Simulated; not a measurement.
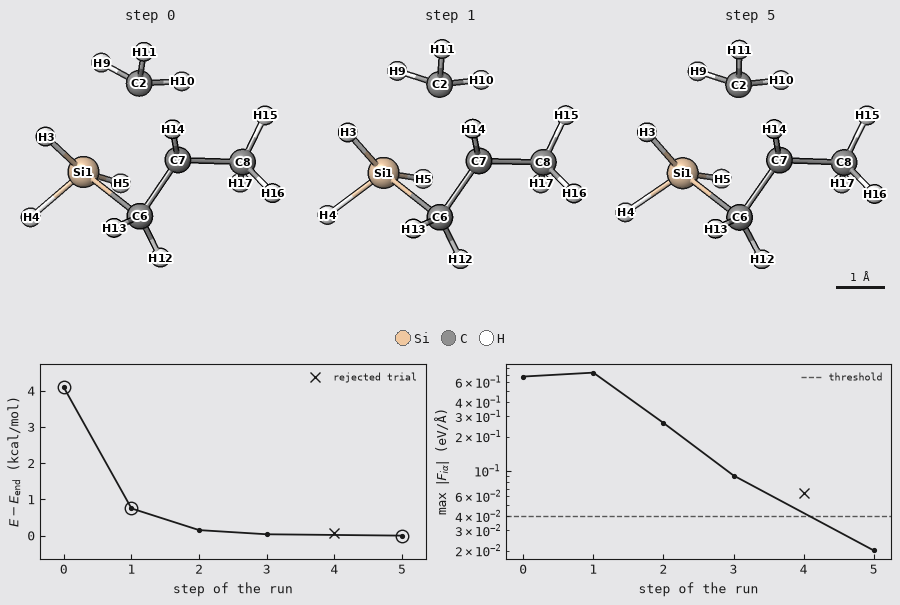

Frames of a constrained relaxation of C$_{4}$H$_{12}$Si, marked on the history of the run. A ball-and-stick model, seen from a free direction.

The reaction that was planned forms Si1–C6, C2–C7 and breaks Si1–C2 (atoms numbered from 1 in input order).

Method: RKS PBE0-D4/def2-SVP. (held fixed: the distance between atoms 1 (Si) and 6 (C), the distance between atoms 2 (C) and 7 (C), the distance between atoms 1 (Si) and 2 (C), counting from 1; force threshold 0.04 eV/Å; at most 150 steps)

What happens along the run?

Answer. H9 moves most after the best rigid fit: 0.20 Å. Largest moves by element: H 0.20 Å, C 0.04 Å, Si 0.03 Å. Among the contacts that change: C6–C7 1.424 → 1.463 Å, Si1–H4 1.505 → 1.532 Å, Si1–H3 1.485 → 1.510 Å, C2–H10 1.083 → 1.099 Å. Bond angles that change, for instance: H3–Si1–H5 158.4° → 149.4°, H4–Si1–C6 107.4° → 115.1°, H3–Si1–H4 94.9° → 97.0°. The energy falls by 4.09 kcal/mol in 4 accepted moves (5 points after the start). The largest force component left free by the constraints goes from 0.67 to 0.02 eV/Å. The line search rejected the trial step at point 4 of the run, counted from 0. The run took 11 s on 8 threads of Arm Neoverse V1, on a shared host. From step 0 to 1: H9 moves most (0.19 Å), energy −3.34 kcal/mol. From step 1 to 5: H4 moves most (0.08 Å), energy −0.75 kcal/mol.
